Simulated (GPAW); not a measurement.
SbP (buckled honeycomb monolayer), treated twice.

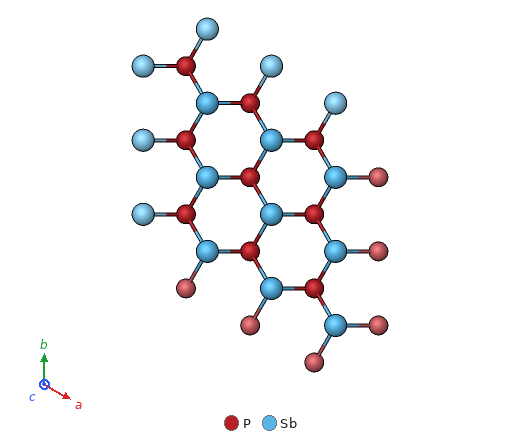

The structure (phosphorus red, antimony blue). 3×3×1 cells are drawn. Some periodic images of atoms are drawn too.

The cell holds 2 atoms: 1 P and 1 Sb. Its edges and angles: a = 3.727 Å, b = 3.727 Å, c = 12.300 Å, α = 90.0°, β = 90.0°, γ = 120.0°. Vacuum lies along c.

```xyz
2
Lattice="3.7275 0.0000 0.0000 -1.8637 3.2281 0.0000 0.0000 0.0000 12.3000" Properties=species:S:1:pos:R:3
P     0.0000    2.1521    5.4325
Sb    1.8637    1.0760    6.8675
```

The structure was relaxed with PBE. The runs that relaxed it are not among those shown. Spin-orbit coupling is left out unless a run names it.

The first (GPAW, one-shot HSE06 on PBE, PAW, 9×9×1 mesh, static) moved the gap on the mesh from 1.74 eV to 2.29 eV.

Question: What gap does the second give (GPAW, one-shot Hartree-Fock on PBE, PAW, 9×9×1 mesh, static)?

6.42 eV, that is +4.13 eV from the first. Without screening, exchange opens the gap far too much.

Measured cost of this study's runs, whether or not they are used above (GPAW, SbP, 2 atoms, k-mesh 9×9×1, cutoff 450 eV), all on 4 MPI ranks of Arm Neoverse V1, shared host:

| run | level | wall time |
| --- | --- | --- |
| SCF | PBE | 6.4 s |
| hybrid levels | HSE06 on PBE | 4.2 s |
| hybrid levels | Hartree-Fock on PBE | 4.8 s |

Each time is that of one step. Some steps read the files of earlier runs, which need not all be listed here.

[Paths, hosts, dates, memory and timing lines, banners, echoed tables and standing remarks are left out of the program output.]

[Logs are printed without paths, hosts, clocks, repeated set-up lines and the standing remarks that a program may print on its own settings, such as how far it seeks lower states.]

[Runs of the session that timed out or met a known fault of the program may be left out.]

[Hosts, paths, dates, database ids (printed as entryN), source tags and the programs' standing remarks are cut or masked in the printed files.]
